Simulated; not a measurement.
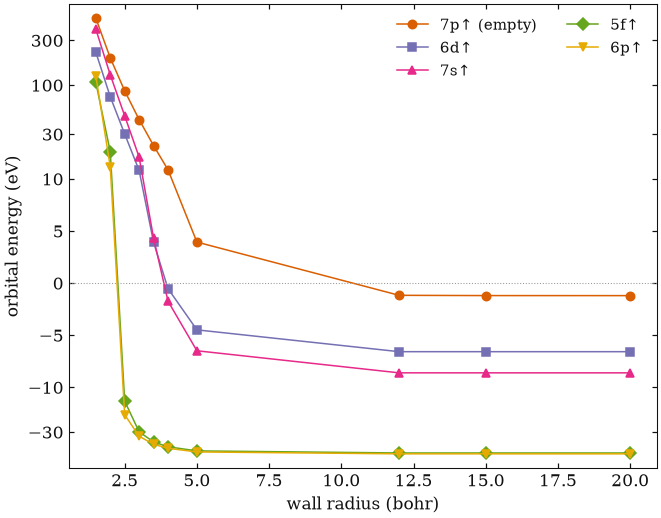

Atomic meitnerium (Mt) in the configuration [Rn] 5f14 6d7 7s2 (high spin). It is put inside a hard spherical wall of varying radius. Level of theory: scalar-relativistic Kohn-Sham, PBE, spin-polarised, spherical densities, finite nucleus. Computed with the in-house radial solver. The plot shows the outer orbital energies (spin up), on a scale that is linear within ±10 eV and logarithmic beyond.

> Describe the level shifts under confinement.

The levels rise as the wall closes in: 7p↑ goes from −1.20 eV at 20 bohr to 518.4 eV at 1.5 bohr and passes zero between 12 and 5 bohr. On compression 6d↑ drops below 7s↑ between 4 and 3.5 bohr and 5f↑ drops below 6p↑ between 2 and 1.5 bohr; in each crossing pair the level of higher l rises less. The fastest to rise is 7p↑ (by 519.6 eV), the slowest 5f↑ (by 157.3 eV): the wall presses hardest on the most extended orbitals.

Cost: 10 timed runs behind this took 0.31 to 0.37 s of wall time each (median 0.33 s), on one thread (processor not recorded).
